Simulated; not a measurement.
# SnGe: vibrational heat capacity

SnGe (space group P6₃/mmc, No. 194), with a = 4.671 Å and c = 5.725 Å. The phonons behind the curve were computed with LDA from force constants that density-functional perturbation theory gave on 3 × 3 × 2 wavevectors (a plane-wave cutoff of 420 eV and 12 × 12 × 8 k-points), at the computed lattice constants.

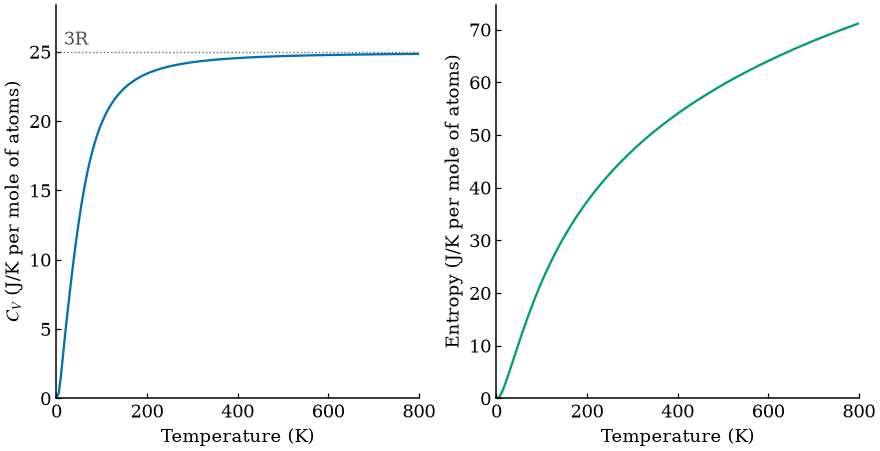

At 300 K the heat capacity is 24.2 J/K per mole of atoms, 97 % of the classical 3R = 24.9. It passes half of the classical value at 48 K. The highest phonon frequency is 199 cm⁻¹, which corresponds to 287 K: far below that temperature the stiffest modes are hardly excited. The vibrational entropy at 300 K is 47.0 J/K per mole of atoms. The calculation is harmonic and at constant volume, so a measured heat capacity at constant pressure lies somewhat higher at high temperature.

This is a hypothetical crystal: its structure was drawn up for calculations, not measured.

Measured cost: 13 min on 4 threads of Arm Neoverse V1, shared host (DFPT phonons, LDA, SnGe, 4 atoms, k-mesh 12×12×8, cutoff 420 eV, q-mesh 3×3×2).
